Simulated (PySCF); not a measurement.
## Run report: BH3S, single-point calculation

The run: single-point calculation of BH3S. Method and program: RKS PBE-D4/def2-TZVPP, density fitting (PySCF 2.14.0).

The geometry comes from this level: PBE0-D4/def2-TZVP.

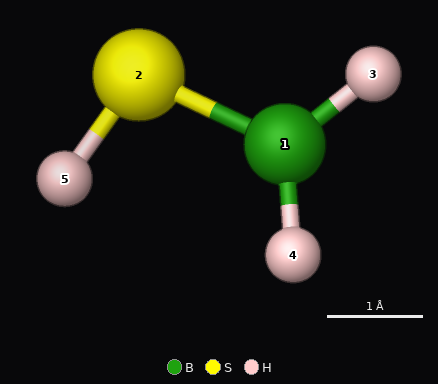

Fig. 1: The structure (ball-and-stick view, seen at a tilt; atoms are numbered from 1 in the order of the input).

## The input
```python
import json, numpy as np
from pyscf import gto, scf, dft, mp, cc
EV, BOHR = 27.211386245988, 0.529177210903
mol = gto.M(atom="""
B -0.894939 -0.536827 -0.392607
S 0.591241 -1.032663 -1.204604
H -1.273055 -1.254084 0.480758
H -1.474538 0.453729 -0.708210
H 0.700934 -0.026068 -2.088893
""", basis="def2-tzvpp", charge=0, spin=0, max_memory=8670, verbose=0)
def mean_field(mol, dm=None):
    mf = dft.RKS(mol, xc="pbe").density_fit()
    mf.conv_tol = 1e-9; mf.grids.level = 4
    mf.kernel(dm0=dm)
    if not mf.converged: mf = mf.newton().run(mf.mo_coeff, mf.mo_occ)
    assert mf.converged
    return mf
def d4(mol):
    from pyscf.dispersion.dftd4 import DFTD4Dispersion
    real = gto.M(atom=[(mol.atom_pure_symbol(i), mol.atom_coord(i)) for i in range(5)], unit='B', charge=mol.charge, spin=None, basis='def2-svp', verbose=0)
    r = DFTD4Dispersion(real, xc="pbe", atm=True).get_dispersion(grad=True); return r["energy"], r["gradient"]
def energy_and_gradient(mol, dm=None):
    mf = mean_field(mol, dm); e, g = d4(mol)
    return mf, (mf.e_tot + e) * EV, (mf.nuc_grad_method().kernel()[:5] + g) * EV / BOHR
out = {}
mf = mean_field(mol); e = d4(mol)[0]
out.update(energy=(mf.e_tot + e) * EV, converged=True, dispersion=e * EV)
out['s2'] = mf.spin_square()[0]; out['nelec'] = mol.nelec
print(f"Total energy {out['energy']:.6f} eV, <S^2> {out['s2']:.4f}")
json.dump(out, open("out.json", "w"), default=float)
```

Command:
```bash
OMP_NUM_THREADS=4 python run.py
```

## Output
```
Total energy -11555.437166 eV, <S^2> 0.0000
```

## Key numbers

```tsv
quantity	value
outcome	converged
total energy	−11555.4372 eV
dispersion energy	−0.0572 eV
hardware	4 threads of Arm Neoverse V2, 23 GiB of memory available, shared host
wall time	2.6 s (CPU time 7.5 s)
peak memory	0.42 GiB
```
